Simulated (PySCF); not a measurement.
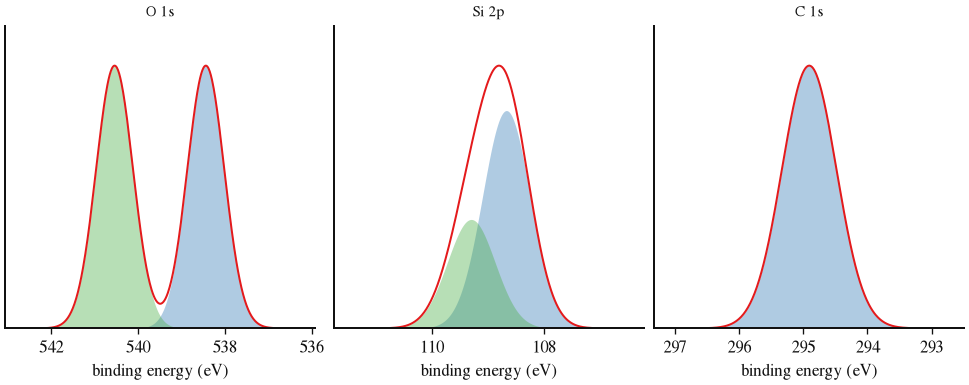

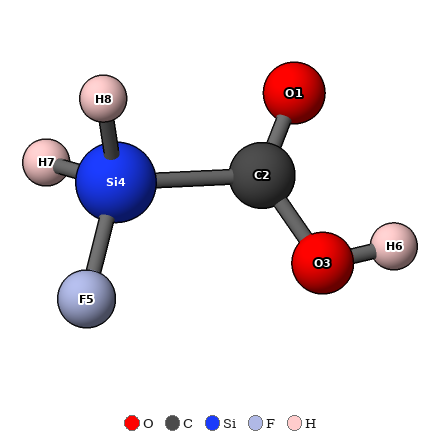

Simulated XPS of CH₃FO₂Si, SMILES O=C(O)[SiH2]F. Vertical core-electron binding energies by ΔSCF (SCAN, pcX-2 on the ionised atom, pcseg-1 elsewhere, spin-free X2C; PySCF 2.14.0, at a PBE0-D3(BJ)/def2-SVP geometry (no frequency check)), gas phase, against the vacuum level. One atom of each kind was ionised; within a panel, areas follow the number of like atoms and 2j + 1 (2p levels are split by first-order spin-orbit coupling, an approximation), each panel is scaled alone, Gaussians of 1.0 eV full width. Only the regions named are shown. Lines closer than the width merge in the curve.

**Assign the components.**

| level | atoms | binding energy (eV) |
| --- | --- | --- |
| O 1s | O3 | 540.5 |
| O 1s | O1 | 538.4 |
| Si 2p1/2 | Si4 | 109.3 |
| Si 2p3/2 | Si4 | 108.7 |
| C 1s | C2 | 294.9 |

**How large is the chemical shift across the O 1s region?**

2.1 eV, from O1 at 538.4 eV to O3 at 540.5 eV.

Caveats: one conformer of a flexible molecule.

Timing: the PySCF run behind this (8 atoms in its input) took 21 s on one thread of Arm Neoverse V1, with a peak memory of 0.51 GiB. The host was shared, so the time is rough.
